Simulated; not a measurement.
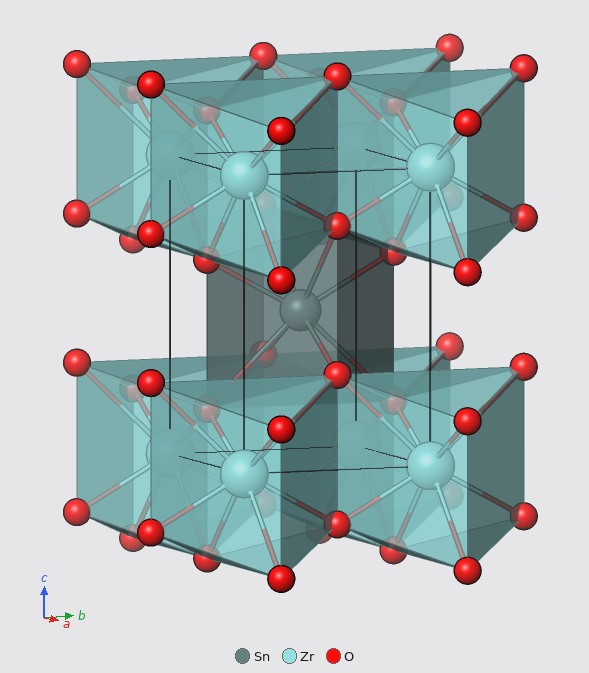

The structure above is drawn in polyhedral style and viewed slightly off an axis. The frame is the conventional unit cell; atoms at its boundary are shown with their periodic copies. Some atoms of the next cells are drawn as well.

ZrSnO4, space group P-4m2 (No. 115), a = 3.577 Å, b = 3.577 Å, c = 5.359 Å, α = 90.00°, β = 90.00°, γ = 90.00°. The model was built from a structure type filled with these elements by a generator (whether the compound takes this form wasn't checked). Earlier steps of the study, as a rule a relaxation of our own, may have changed the cell and positions, so they can lie some per cent off the listed ones. The program was used for an electronic-structure calculation on it.

This one geometry was computed with an electronic-structure code (DFT, plane waves, PAW) at five levels of theory: r2SCAN, PBE with spin-orbit coupling, PBE, PBE0 and HSE06. It was relaxed beforehand with r2SCAN.

**Which level gives the highest pressure at this volume, and what does that say about its equilibrium volume?**

Highest: PBE with spin-orbit coupling (6.0 GPa) and PBE (6.1 GPa), which points to the largest equilibrium volume. Lowest, with the smallest volume: PBE0 (-2.3 GPa) and HSE06 (-2.3 GPa). Levels within 0.5 GPa of each other can't be told apart.

**How does the band gap change with the level of theory?**

PBE: a gap of 2.01 eV, indirect; PBE with spin-orbit coupling: a gap of 2.01 eV, indirect; r2SCAN: a gap of 2.54 eV, indirect; HSE06: a gap of 3.39 eV, indirect; PBE0: a gap of 4.11 eV, indirect.

**Collect the results in a table.**

| level | cutoff (eV) | k-mesh of the run's cell | gap (eV) | pressure (GPa) |
| --- | --- | --- | --- | --- |
| r2SCAN | 500 | 8×8×6 | 2.54 | 0.0 |
| PBE with spin-orbit coupling | 420 | 8×8×6 | 2.01 | 6.0 |
| PBE | 420 | 8×8×6 | 2.01 | 6.1 |
| PBE0 | 420 | 4×4×4 | 4.11 | -2.3 |
| HSE06 | 420 | 4×4×4 | 3.39 | -2.3 |

Gaps are taken on the k-mesh, the band path or extra points of each run.

Timing: 5 timed runs behind this (inputs of 6 atoms) took 4.5 to 33 s of wall time each (median 21 s), on 4 threads of Arm Neoverse V2. For example: PBE band structure, 4.5 s; r2SCAN single point, 9.5 s; PBE0 single point, 31 s; HSE06 single point, 33 s. Launch command: `dft run input.yaml --threads 4 --pin off --max-ram 6451MiB --backend cpu --events-out ev --progress --plain --runs-dir out`. Each time covers all that its run computed. The hosts were shared, and the program was a development build.
